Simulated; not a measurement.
# NaF seen along its three axes

NaF in the hexagonal space group P6₃/mmc, a = 3.892 Å and c = 4.585 Å. The picture shows the structure after relaxing cell and atoms with PBEsol.

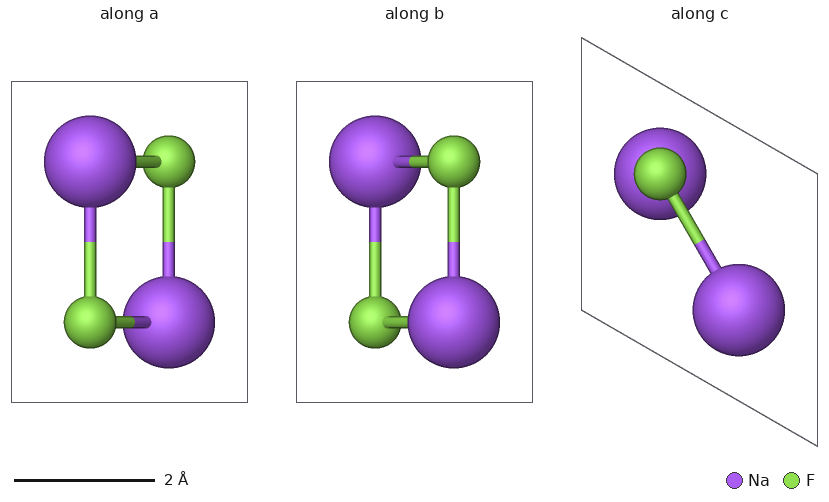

Down c the outline of the cell is a rhombus with angles of 60° and 120°, 3.89 Å on a side. The other two views show the cell's height c = 4.58 Å.

Atoms that lie behind one another merge in such a view: the 4 balls drawn show at 4 places down a, 4 places down b and 2 places down c.

The structure was constructed for the calculation and doesn't come from an experiment.

Measured cost: 2.8 s on 4 threads of Arm Neoverse N1, shared host (cell relaxation, PBEsol, NaF, 4 atoms, k-mesh 6×6×4, cutoff 420 eV).
